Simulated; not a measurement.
## Molecular dynamics, with input and output: C$_{2}$H$_{6}$FInO (part 2 of 2)

Continued. System: C$_{2}$H$_{6}$FInO, SMILES C[CH2][In]([OH])[F]. Method: RKS r2SCAN/def2-SVP. The geometry comes from this level: PBE0-D4/def2-TZVP.

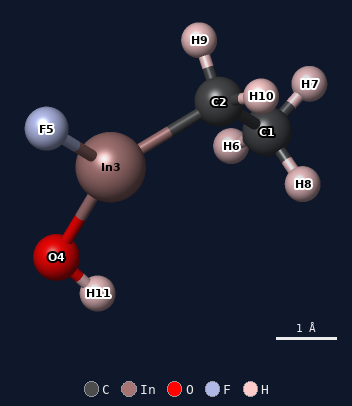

Figure 1. The geometry at step 21 of the log (ball-and-stick view, seen at a tilt; atoms are numbered from 1 in the order of the input).

## Trajectory as extended XYZ, continued
```
11
Properties=species:S:1:pos:R:3:forces:R:3 step=11 time_fs=11.0 energy=-12103.19991 temperature=282.4
C     0.8658    1.1807    0.5857    0.7248  -0.0772  -0.0713
C    -0.5360    0.7863    0.3086   -0.8406  -0.5357  -0.9608
In   -0.8312   -1.1904   -0.5753   -0.7579   1.4087   0.5330
O     0.3991   -2.5685   -1.1190    3.2222  -1.3709   0.4723
F    -2.6630   -1.7581   -1.0019   -0.0740  -0.0530  -0.0530
H     1.4224    0.9988   -0.3267    0.7211   0.0364  -0.3758
H     0.9827    2.2480    0.7916   -0.0971   0.3355   0.2609
H     1.3617    0.6176    1.3837   -0.0221  -0.1105   0.1915
H    -0.9934    1.4595   -0.4369   -0.1600  -0.0510   0.1399
H    -1.2020    0.6871    1.1470   -0.4951   0.3860   0.8755
H     1.3313   -2.5379   -0.7000   -2.2214   0.0318  -1.0122
11
Properties=species:S:1:pos:R:3:forces:R:3 step=12 time_fs=12.0 energy=-12103.21160 temperature=294.7
C     0.8745    1.1843    0.5839    0.0937  -0.5940   0.6439
C    -0.5408    0.7819    0.3112   -0.6064   0.1976  -1.8615
In   -0.8316   -1.1913   -0.5752   -0.7808   1.3661   0.5430
O     0.4047   -2.5664   -1.1213    2.7717  -1.3267   0.3642
F    -2.6659   -1.7556   -1.0023   -0.0392  -0.0474  -0.0529
H     1.4342    1.0011   -0.3065    0.9825  -0.1683  -0.9003
H     0.9775    2.2468    0.7678   -0.0351   0.6509   0.4117
H     1.3571    0.6153    1.4054   -0.1733   0.2056  -0.1558
H    -1.0179    1.4771   -0.4483    0.2950  -0.6138   0.6750
H    -1.2041    0.7137    1.1414   -0.7008   0.2814   1.2192
H     1.3170   -2.5424   -0.6868   -1.8073   0.0487  -0.8864
11
Properties=species:S:1:pos:R:3:forces:R:3 step=13 time_fs=13.0 energy=-12103.25064 temperature=325.8
C     0.8832    1.1874    0.5827   -0.3304  -0.8720   0.9581
C    -0.5462    0.7777    0.3124   -0.5606   0.6606  -2.0395
In   -0.8320   -1.1922   -0.5750   -0.7894   1.2787   0.5332
O     0.4120   -2.5652   -1.1233    1.4608  -1.2367  -0.1469
F    -2.6688   -1.7531   -1.0026   -0.0009  -0.0408  -0.0519
H     1.4553    1.0019   -0.2950    0.9934  -0.2805  -1.0254
H     0.9718    2.2519    0.7479    0.0050   0.7129   0.4911
H     1.3508    0.6151    1.4256   -0.2606   0.4489  -0.4223
H    -1.0395    1.4889   -0.4533    0.5881  -0.9382   0.9391
H    -1.2130    0.7430    1.1475   -0.5475   0.2049   1.0985
H     1.2855   -2.5464   -0.6821   -0.5577   0.0622  -0.3339
11
Properties=species:S:1:pos:R:3:forces:R:3 step=14 time_fs=14.0 energy=-12103.27298 temperature=343.5
C     0.8917    1.1899    0.5823   -0.4846  -0.8496   0.7369
C    -0.5520    0.7740    0.3119   -0.6648   0.8999  -1.5666
In   -0.8325   -1.1929   -0.5747   -0.7856   1.1619   0.5117
O     0.4202   -2.5647   -1.1255   -0.4871  -1.1164  -1.0419
F    -2.6717   -1.7507   -1.0030    0.0379  -0.0344  -0.0506
H     1.4860    0.9999   -0.2932    0.6891  -0.2655  -0.6808
H     0.9663    2.2638    0.7327    0.0278   0.4762   0.4930
H     1.3420    0.6191    1.4418   -0.2609   0.5711  -0.5425
H    -1.0555    1.4916   -0.4493    0.7120  -1.0197   0.9400
H    -1.2271    0.7743    1.1640   -0.0956   0.1079   0.5843
H     1.2486   -2.5499   -0.6806    1.3118   0.0685   0.6165
11
Properties=species:S:1:pos:R:3:forces:R:3 step=15 time_fs=15.0 energy=-12103.26042 temperature=338.2
C     0.8998    1.1916    0.5824   -0.4855  -0.5782   0.1439
C    -0.5583    0.7710    0.3101   -0.7061   0.9528  -0.7284
In   -0.8330   -1.1936   -0.5745   -0.7718   1.0377   0.4915
O     0.4281   -2.5649   -1.1283   -1.9380  -0.9865  -1.7826
F    -2.6746   -1.7482   -1.0035    0.0733  -0.0290  -0.0500
H     1.5233    0.9955   -0.2979    0.1876  -0.1618  -0.0789
H     0.9609    2.2802    0.7222    0.0463   0.0442   0.4388
H     1.3308    0.6286    1.4528   -0.1772   0.5585  -0.4939
H    -1.0647    1.4846   -0.4363    0.6668  -0.8648   0.6976
H    -1.2422    0.8066    1.1862    0.4271  -0.0365  -0.0494
H     1.2243   -2.5527   -0.6731    2.6775   0.0635   1.4114
11
Properties=species:S:1:pos:R:3:forces:R:3 step=16 time_fs=16.0 energy=-12103.28159 temperature=353.2
C     0.9075    1.1929    0.5827   -0.5069  -0.1786  -0.5586
C    -0.5653    0.7688    0.3077   -0.4934   0.8005   0.2351
In   -0.8337   -1.1941   -0.5741   -0.7488   0.9227   0.4820
O     0.4349   -2.5656   -1.1321   -1.5274  -0.8644  -1.5245
F    -2.6774   -1.7458   -1.0039    0.1025  -0.0252  -0.0506
H     1.5625    0.9894   -0.3034   -0.3224  -0.0369   0.4954
H     0.9561    2.2971    0.7160    0.0684  -0.4081   0.3580
H     1.3178    0.6434    1.4591   -0.0287   0.4236  -0.2872
H    -1.0676    1.4693   -0.4166    0.4463  -0.4715   0.2205
H    -1.2531    0.8386    1.2079    0.8284  -0.2109  -0.5649
H     1.2255   -2.5549   -0.6522    2.1819   0.0488   1.1949
11
Properties=species:S:1:pos:R:3:forces:R:3 step=17 time_fs=17.0 energy=-12103.28337 temperature=351.3
C     0.9148    1.1940    0.5825   -0.6378   0.2108  -1.1716
C    -0.5726    0.7672    0.3056    0.0249   0.4402   1.1753
In   -0.8344   -1.1946   -0.5737   -0.7137   0.8159   0.4807
O     0.4407   -2.5669   -1.1369    0.1423  -0.7586  -0.4532
F    -2.6802   -1.7434   -1.0044    0.1263  -0.0231  -0.0522
H     1.5985    0.9830   -0.3042   -0.7092   0.0613   0.8717
H     0.9518    2.3101    0.7131    0.0932  -0.7346   0.2714
H     1.3046    0.6623    1.4626    0.1479   0.2079   0.0260
H    -1.0661    1.4495   -0.3948    0.0719   0.1225  -0.4467
H    -1.2562    0.8687    1.2243    1.0291  -0.3802  -0.8557
H     1.2477   -2.5566   -0.6198    0.4251   0.0379   0.1541
11
Properties=species:S:1:pos:R:3:forces:R:3 step=18 time_fs=18.0 energy=-12103.20324 temperature=288.8
C     0.9216    1.1953    0.5814   -0.8670   0.4606  -1.5445
C    -0.5799    0.7660    0.3043    0.7333   0.0032   1.8914
In   -0.8351   -1.1950   -0.5733   -0.6645   0.7062   0.4768
O     0.4466   -2.5686   -1.1419    1.5712  -0.6568   0.5703
F    -2.6830   -1.7410   -1.0049    0.1482  -0.0220  -0.0539
H     1.6279    0.9772   -0.2966   -0.9163   0.1116   0.9968
H     0.9485    2.3161    0.7128    0.1148  -0.8547   0.1900
H     1.2927    0.6833    1.4664    0.2982  -0.0167   0.3395
H    -1.0640    1.4308   -0.3772   -0.3391   0.7465  -1.1296
H    -1.2494    0.8951    1.2324    1.0200  -0.5128  -0.8976
H     1.2740   -2.5580   -0.5858   -1.0990   0.0350  -0.8393
11
Properties=species:S:1:pos:R:3:forces:R:3 step=19 time_fs=19.0 energy=-12103.13426 temperature=235.1
C     0.9277    1.1970    0.5790   -1.1479   0.4717  -1.5357
C    -0.5866    0.7648    0.3046    1.3907  -0.2226   2.0515
In   -0.8359   -1.1953   -0.5729   -0.6025   0.5844   0.4610
O     0.4535   -2.5708   -1.1466    2.2122  -0.5389   1.1560
F    -2.6856   -1.7386   -1.0054    0.1707  -0.0205  -0.0550
H     1.6484    0.9725   -0.2795   -0.9217   0.1045   0.8672
H     0.9463    2.3138    0.7144    0.1278  -0.7425   0.1197
H     1.2837    0.7040    1.4734    0.3659  -0.1674   0.5132
H    -1.0651    1.4193   -0.3704   -0.5606   1.0830  -1.5045
H    -1.2328    0.9166    1.2320    0.8102  -0.5830  -0.6876
H     1.2897   -2.5590   -0.5599   -1.8448   0.0313  -1.3858
11
Properties=species:S:1:pos:R:3:forces:R:3 step=20 time_fs=20.0 energy=-12103.16239 temperature=256.3
C     0.9329    1.1991    0.5754   -1.4627   0.2207  -1.0635
C    -0.5922    0.7633    0.3066    1.8182  -0.0329   1.4156
In   -0.8368   -1.1956   -0.5724   -0.5312   0.4484   0.4293
O     0.4617   -2.5732   -1.1506    2.0995  -0.3968   1.2693
F    -2.6882   -1.7362   -1.0060    0.1951  -0.0178  -0.0550
H     1.6601    0.9688   -0.2541   -0.7139   0.0336   0.4958
H     0.9453    2.3045    0.7171    0.1294  -0.4144   0.0648
H     1.2782    0.7232    1.4854    0.3251  -0.1993   0.4518
H    -1.0716    1.4181   -0.3781   -0.4316   0.9077  -1.3285
H    -1.2084    0.9325    1.2249    0.4171  -0.5707  -0.2331
H     1.2878   -2.5597   -0.5473   -1.8449   0.0214  -1.4465
11
Properties=species:S:1:pos:R:3:forces:R:3 step=21 time_fs=21.0 energy=-12103.23152 temperature=308.9
C     0.9369    1.2013    0.5709   -1.8270  -0.2023  -0.2014
C    -0.5964    0.7619    0.3097    2.0575   0.4414   0.1581
In   -0.8377   -1.1959   -0.5719   -0.4545   0.3028   0.3826
O     0.4712   -2.5760   -1.1539    1.2743  -0.2383   0.8778
F    -2.6907   -1.7338   -1.0066    0.2217  -0.0134  -0.0538
H     1.6651    0.9653   -0.2238   -0.3091  -0.1001  -0.0686
H     0.9455    2.2912    0.7204    0.1204   0.0603   0.0253
H     1.2758    0.7405    1.5017    0.1995  -0.1363   0.1797
H    -1.0822    1.4256   -0.3984   -0.0457   0.3509  -0.7083
H    -1.1801    0.9430    1.2157   -0.1007  -0.4735   0.3983
H     1.2682   -2.5603   -0.5485   -1.1364   0.0085  -0.9897
11
Properties=species:S:1:pos:R:3:forces:R:3 step=22 time_fs=22.0 energy=-12103.21720 temperature=295.6
C     0.9394    1.2034    0.5663   -2.2047  -0.6230   0.7953
C    -0.5989    0.7608    0.3129    2.2013   0.9156  -1.1810
In   -0.8386   -1.1961   -0.5713   -0.3751   0.1565   0.3257
O     0.4814   -2.5788   -1.1566   -0.2373  -0.0861  -0.0733
F    -2.6931   -1.7314   -1.0072    0.2491  -0.0080  -0.0512
H     1.6670    0.9610   -0.1943    0.1900  -0.2653  -0.6865
H     0.9469    2.2785    0.7240    0.1055   0.5429  -0.0095
H     1.2753    0.7565    1.5197    0.0438  -0.0461  -0.1792
H    -1.0933    1.4365   -0.4256    0.3643  -0.2582   0.0272
H    -1.1526    0.9490    1.2102   -0.5962  -0.3332   0.9987
H     1.2377   -2.5607   -0.5592    0.2594   0.0049   0.0337
11
Properties=species:S:1:pos:R:3:forces:R:3 step=23 time_fs=23.0 energy=-12103.10202 temperature=206.4
C     0.9402    1.2050    0.5623   -2.4292  -0.8753   1.5689
C    -0.5996    0.7605    0.3151    2.1964   1.2546  -2.0206
In   -0.8396   -1.1964   -0.5707   -0.2941   0.0200   0.2677
O     0.4916   -2.5817   -1.1594   -1.9575   0.0366  -1.2872
F    -2.6953   -1.7291   -1.0079    0.2741  -0.0025  -0.0476
H     1.6708    0.9540   -0.1712    0.5589  -0.3842  -1.1154
H     0.9493    2.2709    0.7275    0.0911   0.8504  -0.0624
H     1.2753    0.7721    1.5361   -0.0913   0.0113  -0.4884
H    -1.1008    1.4449   -0.4525    0.6462  -0.6949   0.6271
H    -1.1309    0.9517    1.2143   -0.8645  -0.2352   1.2412
H     1.2097   -2.5611   -0.5695    1.8699   0.0192   1.3167
11
Properties=species:S:1:pos:R:3:forces:R:3 step=24 time_fs=24.0 energy=-12103.04294 temperature=161.1
C     0.9390    1.2058    0.5595   -2.2973  -0.8845   1.8408
C    -0.5986    0.7612    0.3158    1.9719   1.4581  -2.0637
In   -0.8406   -1.1966   -0.5701   -0.2101  -0.0983   0.2189
O     0.5005   -2.5846   -1.1629   -2.6273   0.1395  -1.7485
F    -2.6974   -1.7267   -1.0085    0.2929   0.0022  -0.0438
H     1.6799    0.9434   -0.1588    0.5646  -0.3684  -1.1433
H     0.9525    2.2715    0.7304    0.0799   0.8489  -0.1537
H     1.2743    0.7878    1.5477   -0.1766   0.0079  -0.6603
H    -1.1023    1.4467   -0.4735    0.7624  -0.8943   0.9933
H    -1.1174    0.9523    1.2303   -0.8008  -0.2400   0.9274
H     1.1996   -2.5613   -0.5673    2.4404   0.0289   1.8328
11
Properties=species:S:1:pos:R:3:forces:R:3 step=25 time_fs=25.0 energy=-12103.11810 temperature=216.3
C     0.9360    1.2060    0.5583   -1.7953  -0.6749   1.5908
C    -0.5960    0.7630    0.3148    1.6215   1.5026  -1.4421
In   -0.8416   -1.1968   -0.5695   -0.1207  -0.1966   0.1839
O     0.5079   -2.5874   -1.1676   -1.6640   0.2498  -0.8601
F    -2.6994   -1.7243   -1.0092    0.3036   0.0054  -0.0401
H     1.6945    0.9293   -0.1574    0.1856  -0.2022  -0.7850
H     0.9566    2.2802    0.7318    0.0679   0.5489  -0.2782
H     1.2717    0.8035    1.5531   -0.2008  -0.0574  -0.6611
H    -1.0964    1.4399   -0.4850    0.7195  -0.8610   1.1030
H    -1.1116    0.9505    1.2552   -0.5056  -0.3193   0.2075
H     1.2128   -2.5613   -0.5475    1.3881   0.0046   0.9814
11
Properties=species:S:1:pos:R:3:forces:R:3 step=26 time_fs=26.0 energy=-12103.17627 temperature=263.2
C     0.9315    1.2056    0.5583   -1.1336  -0.3263   1.0188
C    -0.5920    0.7661    0.3126    1.3378   1.3178  -0.4919
In   -0.8427   -1.1970   -0.5688   -0.0247  -0.2797   0.1585
O     0.5143   -2.5901   -1.1727   -0.1821   0.3576   0.5166
F    -2.7012   -1.7219   -1.0099    0.3083   0.0071  -0.0367
H     1.7108    0.9131   -0.1635   -0.3656   0.0379  -0.2634
H     0.9613    2.2942    0.7306    0.0488   0.0928  -0.4041
H     1.2671    0.8188    1.5521   -0.1640  -0.1713  -0.4952
H    -1.0836    1.4249   -0.4859    0.5210  -0.6044   0.9419
H    -1.1106    0.9457    1.2821   -0.1692  -0.3974  -0.5746
H     1.2393   -2.5612   -0.5183   -0.1768  -0.0340  -0.3699
11
Properties=species:S:1:pos:R:3:forces:R:3 step=27 time_fs=27.0 energy=-12103.14218 temperature=239.0
C     0.9261    1.2050    0.5591   -0.5421   0.0610   0.3518
C    -0.5870    0.7702    0.3100    1.2535   0.8584   0.5370
In   -0.8437   -1.1973   -0.5682    0.0755  -0.3527   0.1337
O     0.5206   -2.5925   -1.1775    0.8171   0.4473   1.5086
F    -2.7029   -1.7195   -1.0107    0.3100   0.0076  -0.0333
H     1.7237    0.8974   -0.1721   -0.8490   0.2567   0.1977
H     0.9664    2.3091    0.7254    0.0202  -0.3477  -0.4945
H     1.2610    0.8324    1.5464   -0.0771  -0.3102  -0.1994
H    -1.0658    1.4041   -0.4778    0.1672  -0.1356   0.4975
H    -1.1112    0.9370    1.3035    0.0806  -0.4246  -1.1610
H     1.2642   -2.5614   -0.4926   -1.2558  -0.0603  -1.3382
11
Properties=species:S:1:pos:R:3:forces:R:3 step=28 time_fs=28.0 energy=-12103.08568 temperature=195.5
C     0.9203    1.2044    0.5603   -0.1268   0.3905  -0.2381
C    -0.5810    0.7750    0.3079    1.3733   0.1760   1.4820
In   -0.8447   -1.1976   -0.5675    0.1760  -0.4172   0.1023
O     0.5274   -2.5947   -1.1814    1.1444   0.5216   1.9207
F    -2.7044   -1.7171   -1.0114    0.3106   0.0074  -0.0296
H     1.7285    0.8841   -0.1788   -1.1345   0.3971   0.4849
H     0.9718    2.3207    0.7156   -0.0139  -0.6523  -0.5265
H     1.2541    0.8431    1.5388    0.0334  -0.4389   0.1466
H    -1.0463    1.3819   -0.4649   -0.3012   0.4774  -0.1731
H    -1.1111    0.9243    1.3138    0.1987  -0.3910  -1.4474
H     1.2771   -2.5622   -0.4796   -1.6599  -0.0706  -1.7216
11
Properties=species:S:1:pos:R:3:forces:R:3 step=29 time_fs=29.0 energy=-12103.08872 temperature=199.7
C     0.9144    1.2041    0.5612    0.1149   0.5847  -0.6041
C    -0.5739    0.7799    0.3069    1.5557  -0.5237   2.0799
In   -0.8457   -1.1980   -0.5668    0.2734  -0.4723   0.0611
O     0.5348   -2.5966   -1.1842    0.8509   0.5836   1.7733
F    -2.7057   -1.7147   -1.0122    0.3110   0.0068  -0.0257
H     1.7223    0.8745   -0.1809   -1.1846   0.4375   0.5672
H     0.9770    2.3260    0.7007   -0.0465  -0.7639  -0.4944
H     1.2476    0.8496    1.5326    0.1268  -0.5130   0.4233
H    -1.0298    1.3643   -0.4536   -0.7385   1.0341  -0.8336
H    -1.1090    0.9078    1.3103    0.1755  -0.3070  -1.4079
H     1.2741   -2.5637   -0.4832   -1.4388  -0.0668  -1.5392
11
Properties=species:S:1:pos:R:3:forces:R:3 step=30 time_fs=30.0 energy=-12103.16892 temperature=264.5
C     0.9085    1.2043    0.5616    0.2196   0.6007  -0.6192
C    -0.5655    0.7845    0.3077    1.5719  -0.9350   1.9397
In   -0.8467   -1.1983   -0.5661    0.3662  -0.5162   0.0118
O     0.5428   -2.5981   -1.1859   -0.0766   0.6269   1.0280
F    -2.7069   -1.7123   -1.0130    0.3115   0.0061  -0.0216
H     1.7049    0.8692   -0.1775   -0.9967   0.3696   0.4415
H     0.9818    2.3241    0.6810   -0.0700  -0.6673  -0.4042
H     1.2422    0.8512    1.5304    0.1643  -0.4938   0.5156
H    -1.0203    1.3565   -0.4504   -0.9151   1.2426  -1.0993
H    -1.1053    0.8884    1.2933    0.0038  -0.1893  -1.0376
H     1.2573   -2.5658   -0.5015   -0.5789  -0.0444  -0.7547
```

The run was set up as follows.

## The input
```yaml
crystal:
  periodic: [false, false, false]
  atoms:
    - {symbol: C, position_ang: [0.872901, 1.163962, 0.579164]}
    - {symbol: C, position_ang: [-0.567459, 0.770135, 0.291857]}
    - {symbol: In, position_ang: [-0.830345, -1.173198, -0.574829]}
    - {symbol: O, position_ang: [0.383559, -2.640644, -1.105975]}
    - {symbol: F, position_ang: [-2.636477, -1.787746, -0.999816]}
    - {symbol: H, position_ang: [1.483185, 1.181205, -0.326659]}
    - {symbol: H, position_ang: [0.919695, 2.165316, 1.018308]}
    - {symbol: H, position_ang: [1.353375, 0.481133, 1.283552]}
    - {symbol: H, position_ang: [-1.047011, 1.464091, -0.402271]}
    - {symbol: H, position_ang: [-1.175857, 0.767635, 1.199184]}
    - {symbol: H, position_ang: [1.309834, -2.448889, -0.941916]}
basis:
  gaussian: {orbitals: def2-SVP}
hamiltonian: {xc: {name: r2SCAN}}
md: {timestep: 1 fs, n_steps: 30, ensemble: nvt_nose_hoover, temperature: 500, initial_velocities: maxwell_boltzmann, seed: 868}
```

Run as:
```bash
dft run in.yaml --threads 4 --pin off --events-out ev --progress --plain --max-ram 10444MiB
```

## Summary

- outcome: finished
- mean temperature over the second half: 261 K
- trajectory: 30 steps, 30 fs
- ensemble: nvt_nose_hoover
- temperature in the input: 500 K
- time step: 1 fs
- potential energy (last step): −12103.1689 eV
- SCF solution under orbital rotations (last step): stable
- largest force (length of the vector) (last step): 2.666 eV/Å
- dipole moment (last step): 4.79 D
- hardware: 4 threads of Arm Neoverse V2, 23 GiB of memory available, shared host
- wall time: 69 s (CPU time 4.4 min)
- peak memory: 0.19 GiB

## Remarks

So short a trajectory is not equilibrated. The mean temperature stays far from the 500 K of the thermostat over the second half: the run isn't equilibrated.
